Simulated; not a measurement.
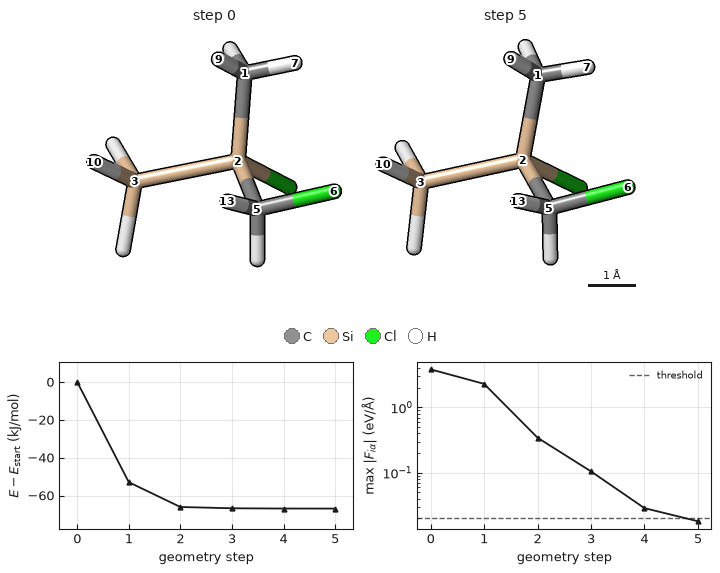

First and last geometry of a relaxation of C2H8Cl2Si2, with the history of the run. The picture is a stick view, seen at a tilt.

The run prepares the start of a later molecular dynamics calculation, from a guessed geometry.

These are results of RHF/STO-3G, not measurements. (no spin polarisation; force threshold 0.02 eV/Å; at most 40 steps)

**What do the curves and the structures tell?**

It converged. A Si atom moves most after the best rigid fit: 0.14 Å. By element the largest moves are Si 0.14 Å, H 0.11 Å, Cl 0.10 Å, C 0.08 Å. Among the contacts that change: H–Si 1.537 → 1.423 Å, Cl–Si 2.018 → 2.101 Å, H–Si 1.482 → 1.422 Å, C–Si 1.830 → 1.884 Å. Bond angles that change, for instance: C–Si–Si 107.0° → 114.1°, H–C–H 113.5° → 108.0°, C–Si–C 115.1° → 109.7°. After 5 geometry steps the energy has fallen by 66.9 kJ/mol. The largest force component goes from 3.8 to 0.018 eV/Å. Cost: 14 s on 1 thread of Arm Neoverse V1, on a shared host, peak memory 0.13 GiB.

Limits of the set-up: STO-3G is a minimal basis, so the numbers are rough.
